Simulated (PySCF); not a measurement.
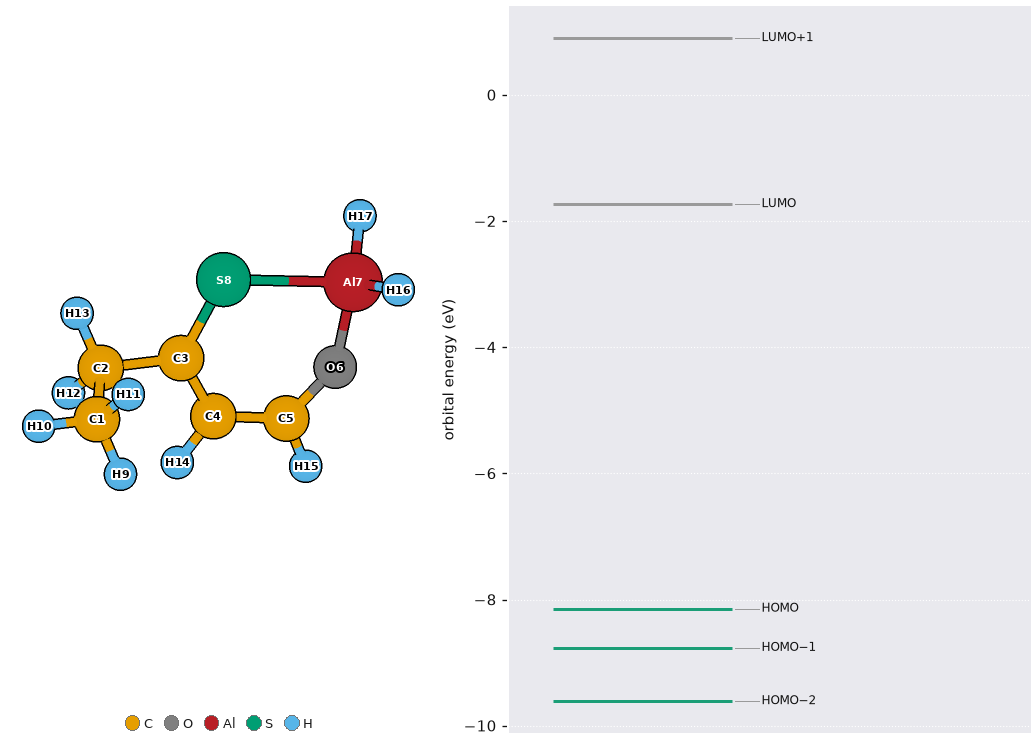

C₅H₉AlOS, SMILES CCC1=CC=[O+][AlH2-][S]1, singlet. Kohn-Sham orbital energies near the frontier, CAM-B3LYP/def2-SVPD, PySCF, at a GFN2-xTB geometry (no frequency check), isolated molecule; empty levels in grey, levels within 0.03 eV side by side.

### Where do the frontier orbitals lie?

HOMO at −8.14 eV, LUMO at −1.73 eV, 6.41 eV apart.

### On which atoms do HOMO and LUMO mostly sit?

HOMO: S8 27 %, C4 17 %, Al7 10 %. LUMO: C3 27 %, S8 21 %, C5 20 % (Löwdin shares).

Known limits of this run: the tight-binding geometry is rougher than a DFT one and adds to the error; one conformer of a flexible molecule; empty levels above zero depend strongly on the basis.

The TDDFT CAM-B3LYP/def2-SVPD run behind this (17 atoms in its input) needed 2.8 min of wall time on one thread of Intel Xeon at 2.5 GHz, with a peak memory of 1.1 GiB. The host was shared with other jobs, which can slow a run.
